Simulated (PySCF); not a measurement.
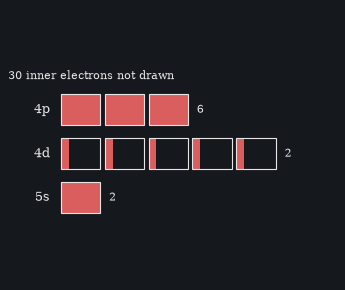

Fig. 1: The outer shells of the nominal configuration: a box for each of the 2l + 1 orbitals, shaded by the share of the shell that is filled, with the electron count at the right.

## Atomic calculation for Zr

System: Zr, configuration 1s2 2s2 2p6 3s2 3p6 3d10 4s2 4p6 4d2 5s2, multiplicity 3.
Method: unrestricted HF, jorge-DZP-DKH, spin-free X2C-1e, Gaussian nucleus (PySCF).

**Input**
```python
from pyscf import gto, scf, dft, mp, cc
import basis_set_exchange as bse
mol = gto.M(atom="Zr 0 0 0", charge=0, spin=2, symmetry="D2h",
            basis=gto.basis.parse(bse.get_basis("jorge-DZP-DKH", elements=["Zr"], fmt="nwchem", header=False)),
            nucmod="G")
mf = scf.UHF(mol).sfx2c1e()
mf.irrep_nelec = {'Ag': (8, 7), 'B1g': (2, 1), 'B2g': (1, 1), 'B3g': (1, 1), 'B1u': (3, 3), 'B2u': (3, 3), 'B3u': (3, 3)}
mf.kernel()
```

The script is an equivalent of what the driver set up; the driver started from orbitals of its own, so the log can be shorter than this script's would be, and it computed the properties (radii, ⟨L²⟩, response) afterwards. It held the occupations shell by shell, which the script's counts by irreducible representation don't always enforce.

Hardware: 1 thread of Arm Neoverse V1, 23 GiB of memory available, shared host.

The run was one of a batch that the task file lists, launched with:
```bash
OMP_NUM_THREADS=1 python <driver script> TASK.json OUT
```

**Log (extracts)**
```
damping factor = 0
level_shift factor = 0
DIIS = <class 'pyscf.scf.diis.CDIIS'>
diis_start_cycle = 1
diis_space = 10
diis_damp = 0
SCF conv_tol = 1e-09
SCF conv_tol_grad = None
number electrons alpha = 21  beta = 19
cycle= 1 E= -3595.86372030884  delta_E= -0.00371  |g|= 0.0157  |ddm|= 0.0664
cycle= 2 E= -3595.86383804668  delta_E= -0.000118  |g|= 0.00287  |ddm|= 0.012
cycle= 3 E= -3595.86384227019  delta_E= -4.22e-06  |g|= 0.000176  |ddm|= 0.00292
cycle= 4 E= -3595.86384229128  delta_E= -2.11e-08  |g|= 5.52e-05  |ddm|= 0.0004
cycle= 5 E= -3595.86384229449  delta_E= -3.21e-09  |g|= 6.18e-06  |ddm|= 0.000301
cycle= 6 E= -3595.86384229456  delta_E= -7.19e-11  |g|= 1.24e-06  |ddm|= 6.27e-05
converged SCF energy = -3595.86384229456  <S^2> = 2.0111692  2S+1 = 3.0074369
```

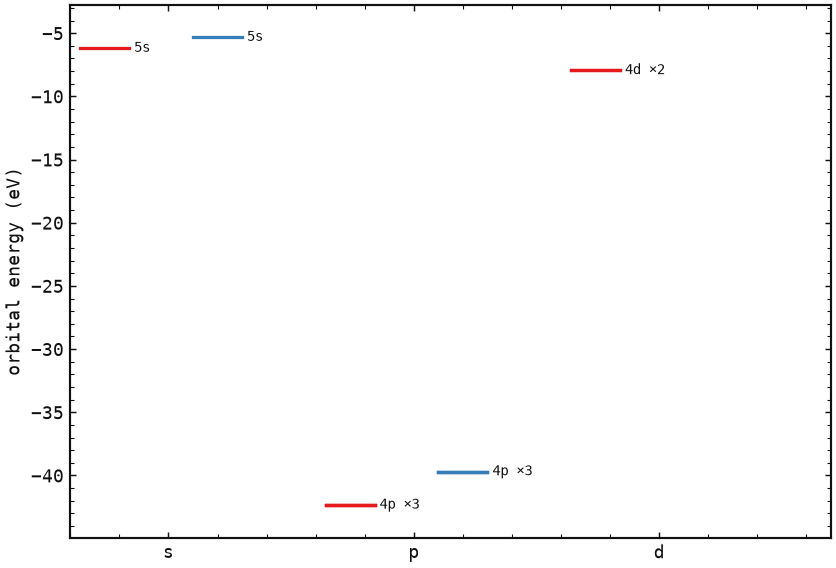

Fig. 2: Orbital energies of the mean field, from the top down to −42.4 eV, by angular momentum, α spin at the left of each column and β at the right; ×n counts the orbitals under one label. The highest filled orbital is 5s β at −5.33 eV, the lowest empty one p α at 2.44 eV.

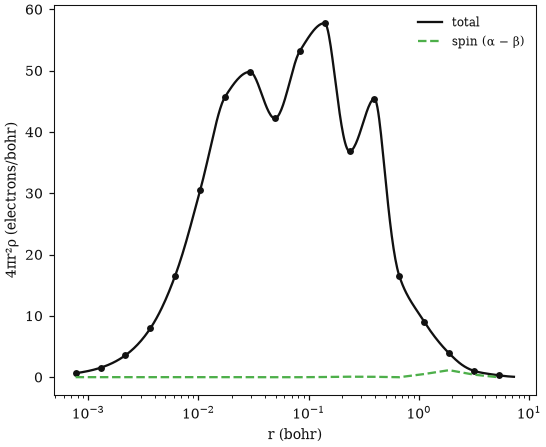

Fig. 3: Spherically averaged radial density 4πr²ρ of the mean field and its spin part; markers are the stored points, which are sparse, and the line is a monotone interpolation between them. The largest stored value is 57.8 electrons/bohr at r = 0.14 bohr. Root-mean-square radii of the shells: 3d 0.495, 3p 0.496, 4s 1.30, 4p 1.47, 4d 2.29, 5s 4.37 bohr.

**Results in brief**

- outcome: converged
- total energy: −3595.8638 hartree
- ⟨S²⟩: 2.011
- ⟨L²⟩: 12.04
- SCF iterations: 6

**Remarks**

Radii and densities are those of the two-component orbitals, without the picture-change correction, so the innermost s shells come out slightly too small (about 1 % for 1s near Z = 40, more for heavier atoms).

The PySCF run behind this needed 0.25 s of wall time on one thread of Arm Neoverse V1. The machine was shared, so the time is rough. Work shared with other runs, such as the integrals, isn't counted.
